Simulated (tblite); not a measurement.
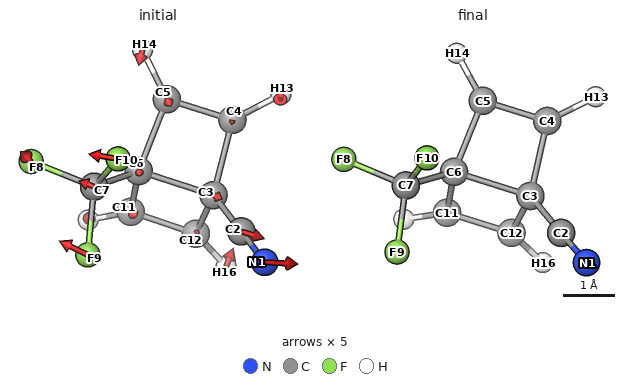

The structure of C8H4F3N before (left) and after (right) a relaxation, at one scale. The red arrows give the displacements, magnified 5 times.

A ball-and-stick model, seen at a tilt.

All numbers below come from GFN2-xTB geometry optimisation, gas phase (tblite). 

### Summarise the run.

Over 43 geometry steps the energy falls by 16.8 kJ/mol. The atom that moves furthest after the best rigid fit is the N atom (0.15 Å). Largest moves by element: N 0.15 Å, F 0.13 Å, C 0.10 Å, H 0.09 Å. Some distances before and after: C–N 1.175 → 1.143 Å, C–C 1.544 → 1.575 Å, C–C 1.352 → 1.329 Å, C–F 1.362 → 1.340 Å. Bond angles that change, for instance: C–C–C 119.9° → 123.5°, C–C–H 132.7° → 129.6°, C–C–H 132.4° → 129.6°. The run took 0.6 s on 2 threads of Intel(R) Xeon(R) Platinum 8259CL CPU @ 2.50GHz, with other jobs on the host.
